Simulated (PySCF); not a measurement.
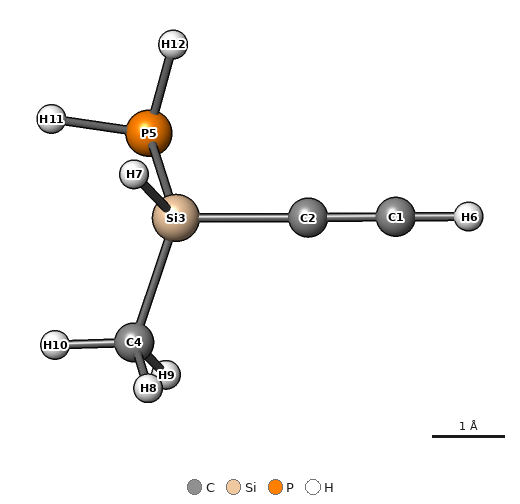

*The input geometry (ball-and-stick view, seen at a tilt; atoms are numbered from 1 in the order of the input).*

Bond lengths as drawn: C–C 1.23 Å, C–H 1.02 to 1.12 Å, C–Si 1.85 to 1.86 Å, H–P 1.40 Å, H–Si 1.48 Å and P–Si 2.25 Å.

C3H7PSi: geometry relaxation

System: C3H7PSi.
Method: PBE0-D3(BJ)/def2-SVP geometry optimisation, gas phase (PySCF 2.14.0).

### Input
```
{"job": {"xc": "PBE0", "basis": "def2-SVP", "d3": "d3bj", "grid": 1, "shake": 0.01, "kind": "geom"}, "charge": 0, "multiplicity": 1}
C      2.427510    -1.448000    -0.568790
C      1.427010    -0.862520    -0.153230
Si    -0.080310     0.049670     0.457970
C     -1.598430    -0.664280    -0.331880
P      0.145100     2.178750    -0.241700
H      3.253810    -1.917720    -0.942230
H     -0.080350    -0.100470     1.933640
H     -1.743450    -1.707000    -0.072840
H     -1.586590    -0.590050    -1.392370
H     -2.520750    -0.132060     0.008950
H     -0.802710     2.680840     0.662280
H      1.198840     2.484560     0.631170
```

The first line tells a small driver script what to run in PySCF; the rest is the geometry in Å.

Run on 1 CPU thread, shared host.

Launched with:
```bash
OMP_NUM_THREADS=1 python <driver script> task.json out
```

### What the program printed
```
step   0  E = -748.64666098  max force = 0.063506
step   1  E = -748.65113096  max force = 0.013482
step   2  E = -748.65175337  max force = 0.005063
step   3  E = -748.65222342  max force = 0.006356
step   4  E = -748.65239806  max force = 0.003854
step   5  E = -748.65245951  max force = 0.000769
step   6  E = -748.65247226  max force = 0.000534
step   7  E = -748.65247565  max force = 0.000357
optimisation converged
```

### Trajectory as extended XYZ (Å, eV, eV/Å), 8 frames, from step=0 to step=7
```
12
Properties=species:S:1:pos:R:3:forces:R:3 step=0 energy=-20371.71329
C     2.4275   -1.4480   -0.5688   -3.2656   1.9233   1.3369
C     1.4270   -0.8625   -0.1532    0.8085  -0.4429  -0.3365
Si   -0.0803    0.0497    0.4580    0.7683  -0.3104  -0.2623
C    -1.5984   -0.6643   -0.3319   -1.0404   0.4621   1.2620
P     0.1451    2.1787   -0.2417    0.0213  -0.0792  -0.6680
H     3.2538   -1.9177   -0.9422    2.0756  -1.2104  -0.8812
H    -0.0804   -0.1005    1.9336   -0.1080   0.0154   0.1922
H    -1.7434   -1.7070   -0.0728    0.0558  -0.5932   0.1815
H    -1.5866   -0.5900   -1.3924    0.2152   0.1406  -1.3945
H    -2.5208   -0.1321    0.0089    0.4714  -0.1439  -0.0611
H    -0.8027    2.6808    0.6623   -0.5276   0.1828   0.3315
H     1.1988    2.4846    0.6312    0.5255   0.0560   0.2996
12
Properties=species:S:1:pos:R:3:forces:R:3 step=1 energy=-20371.83492
C     2.4490   -1.2311   -0.6839    0.6598  -0.6933  -0.1481
C     1.4234   -0.8690   -0.1422   -0.4042   0.4508  -0.0047
Si   -0.0861   -0.0082    0.4761    0.1660  -0.0869  -0.0023
C    -1.6422   -0.7155   -0.2847   -0.0866  -0.0252  -0.2243
P     0.1638    2.1318   -0.2315   -0.0206   0.0562   0.1015
H     3.3475   -1.6769   -1.1059   -0.3529   0.3211   0.1154
H    -0.1236   -0.1424    1.9632   -0.0091   0.0231   0.0139
H    -1.7810   -1.7734   -0.0171    0.0462  -0.0265   0.0200
H    -1.6157   -0.6369   -1.3864    0.0554  -0.0145   0.1487
H    -2.5246   -0.1611    0.0670   -0.0305   0.0398   0.0504
H    -0.8185    2.6445    0.6767    0.0015  -0.0056  -0.0351
H     1.2478    2.4109    0.6596   -0.0250  -0.0390  -0.0353
12
Properties=species:S:1:pos:R:3:forces:R:3 step=2 energy=-20371.85186
C     2.4444   -1.2576   -0.6836   -0.1010  -0.2603   0.1893
C     1.4196   -0.8613   -0.1547    0.1138   0.2089  -0.2158
Si   -0.0806    0.0009    0.4695    0.0365  -0.0559   0.0358
C    -1.6354   -0.7161   -0.2877   -0.0770  -0.0056  -0.0410
P     0.1514    2.1474   -0.2238   -0.0129   0.0222   0.0260
H     3.3359   -1.6921   -1.1043   -0.0231   0.1044  -0.0250
H    -0.1152   -0.1335    1.9574    0.0020   0.0156   0.0046
H    -1.7575   -1.7762   -0.0181    0.0231   0.0004   0.0082
H    -1.6037   -0.6372   -1.3853    0.0214  -0.0041   0.0191
H    -2.5215   -0.1674    0.0697    0.0159  -0.0107   0.0053
H    -0.8337    2.6496    0.6855    0.0003  -0.0105  -0.0051
H     1.2361    2.4161    0.6661    0.0010  -0.0043  -0.0014
12
Properties=species:S:1:pos:R:3:forces:R:3 step=3 energy=-20371.86465
C     2.4324   -1.3016   -0.6790   -0.3268   0.0451   0.2146
C     1.4189   -0.8418   -0.1819    0.1819   0.0725  -0.1561
Si   -0.0716    0.0191    0.4562   -0.0805  -0.0355   0.0523
C    -1.6242   -0.7179   -0.2928    0.0123   0.0150   0.0997
P     0.1277    2.1772   -0.2103    0.0023  -0.0085  -0.0424
H     3.3185   -1.7306   -1.0976    0.2008  -0.0865  -0.1056
H    -0.0946   -0.1168    1.9448    0.0112  -0.0001  -0.0048
H    -1.7165   -1.7808   -0.0214   -0.0049   0.0107  -0.0044
H    -1.5908   -0.6376   -1.3874   -0.0167   0.0030  -0.0720
H    -2.5166   -0.1856    0.0738    0.0125  -0.0252  -0.0225
H    -0.8592    2.6499    0.7107   -0.0025  -0.0074   0.0207
H     1.2159    2.4393    0.6755    0.0104   0.0170   0.0207
12
Properties=species:S:1:pos:R:3:forces:R:3 step=4 energy=-20371.86940
C     2.4257   -1.3287   -0.6762   -0.1982   0.1001   0.0997
C     1.4234   -0.8222   -0.2041    0.1222   0.0087  -0.0716
Si   -0.0656    0.0325    0.4468   -0.0751  -0.0238   0.0314
C    -1.6161   -0.7184   -0.2949    0.0486   0.0188   0.0839
P     0.1079    2.1983   -0.2019    0.0053  -0.0123  -0.0396
H     3.3104   -1.7698   -1.0906    0.1195  -0.0863  -0.0523
H    -0.0753   -0.1079    1.9352    0.0111  -0.0087  -0.0054
H    -1.6888   -1.7831   -0.0255   -0.0138   0.0035  -0.0072
H    -1.5884   -0.6353   -1.3901   -0.0229   0.0025  -0.0514
H    -2.5138   -0.2011    0.0784    0.0012  -0.0143  -0.0185
H    -0.8781    2.6450    0.7331   -0.0023  -0.0013   0.0161
H     1.1986    2.4634    0.6807    0.0045   0.0130   0.0149
12
Properties=species:S:1:pos:R:3:forces:R:3 step=5 energy=-20371.87107
C     2.4242   -1.3390   -0.6767   -0.0166   0.0396  -0.0042
C     1.4297   -0.8063   -0.2189    0.0215   0.0031  -0.0039
Si   -0.0615    0.0396    0.4419   -0.0271  -0.0092   0.0064
C    -1.6103   -0.7183   -0.2945    0.0323   0.0066   0.0237
P     0.0936    2.2097   -0.1980    0.0010  -0.0079  -0.0107
H     3.3060   -1.7996   -1.0846    0.0082  -0.0293   0.0025
H    -0.0593   -0.1077    1.9294    0.0062  -0.0079  -0.0019
H    -1.6742   -1.7848   -0.0302   -0.0092  -0.0014  -0.0045
H    -1.5915   -0.6310   -1.3909   -0.0110   0.0011  -0.0086
H    -2.5112   -0.2113    0.0839   -0.0033  -0.0011  -0.0039
H    -0.8908    2.6401    0.7470   -0.0014   0.0025   0.0023
H     1.1854    2.4813    0.6825   -0.0007   0.0039   0.0028
12
Properties=species:S:1:pos:R:3:forces:R:3 step=6 energy=-20371.87142
C     2.4257   -1.3383   -0.6794    0.0275   0.0019  -0.0216
C     1.4336   -0.7993   -0.2244   -0.0088   0.0044   0.0089
Si   -0.0595    0.0408    0.4410    0.0005  -0.0007  -0.0013
C    -1.6078   -0.7185   -0.2931    0.0074  -0.0026  -0.0041
P     0.0873    2.2120   -0.1971   -0.0006  -0.0040   0.0035
H     3.3043   -1.8111   -1.0827   -0.0195   0.0003   0.0119
H    -0.0515   -0.1114    1.9279    0.0026  -0.0036   0.0001
H    -1.6709   -1.7860   -0.0328   -0.0027  -0.0016  -0.0012
H    -1.5945   -0.6276   -1.3897   -0.0015   0.0009   0.0058
H    -2.5091   -0.2147    0.0887   -0.0018   0.0028   0.0033
H    -0.8968    2.6386    0.7502   -0.0011   0.0018  -0.0031
H     1.1791    2.4883    0.6822   -0.0019   0.0004  -0.0021
12
Properties=species:S:1:pos:R:3:forces:R:3 step=7 energy=-20371.87151
C     2.4272   -1.3359   -0.6826    0.0184  -0.0077  -0.0121
C     1.4357   -0.7962   -0.2270   -0.0096   0.0034   0.0057
Si   -0.0581    0.0404    0.4412    0.0056   0.0015  -0.0011
C    -1.6066   -0.7190   -0.2914   -0.0049  -0.0042  -0.0073
P     0.0840    2.2119   -0.1969   -0.0007  -0.0018   0.0045
H     3.3036   -1.8143   -1.0837   -0.0114   0.0064   0.0050
H    -0.0469   -0.1147    1.9278    0.0011  -0.0002   0.0000
H    -1.6699   -1.7872   -0.0338    0.0009   0.0001   0.0003
H    -1.5962   -0.6255   -1.3878    0.0015   0.0007   0.0058
H    -2.5074   -0.2160    0.0930    0.0010   0.0012   0.0036
H    -0.9008    2.6380    0.7501   -0.0009   0.0002  -0.0028
H     1.1755    2.4913    0.6818   -0.0010   0.0003  -0.0016
```

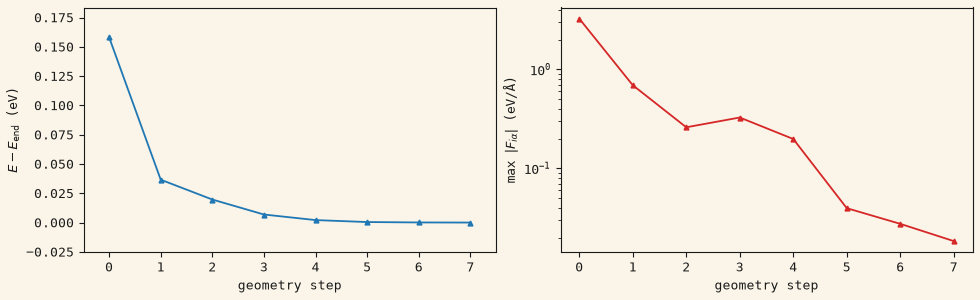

*Progress of the relaxation, step by step (steps are counted from 0).*

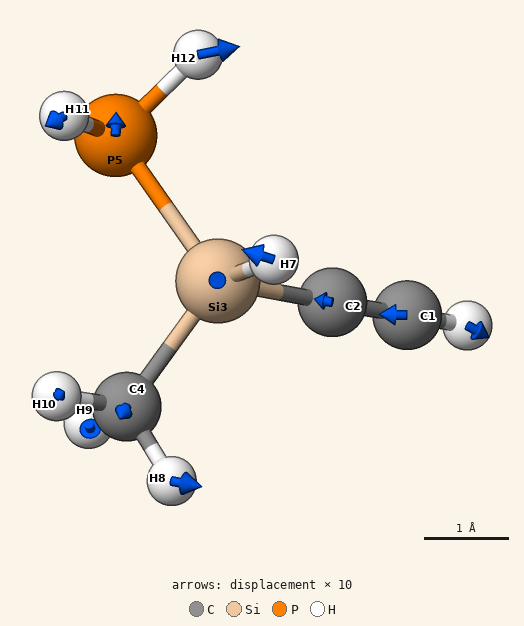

*The starting structure with the displacements as blue arrows, magnified 10 times (ball-and-stick view, seen at a tilt). The two geometries are laid on each other by the best rigid fit.*

The atom that moves furthest after the best rigid fit is H12 (0.053 Å). Largest moves by element: H 0.053 Å, C 0.035 Å, P 0.030 Å, Si 0.023 Å. Among the contacts that change: C1–H6 1.021 → 1.076 Å, C4–H9 1.063 → 1.100 Å, P5–H11 1.403 → 1.431 Å, C2–Si3 1.865 → 1.838 Å. Among the angles that change: Si3–C4–H9 112.9° → 110.3°, H8–C4–H10 105.9° → 108.3°. Over 7 geometry steps the energy falls by 0.158 eV. The largest force component goes from 3.3 to 0.018 eV/Å. (Atoms are counted from 1 in the order of the input.)

### Key numbers

| quantity | value |
| --- | --- |
| outcome | converged |
| total energy | −748.652476 hartree |
| dipole moment | 0.86 D |
| point group | C1 |
| wall time | 40 s |
| peak memory | 0.48 GiB |

Hardware: one thread of Arm Neoverse V1. The machine was shared with other jobs.
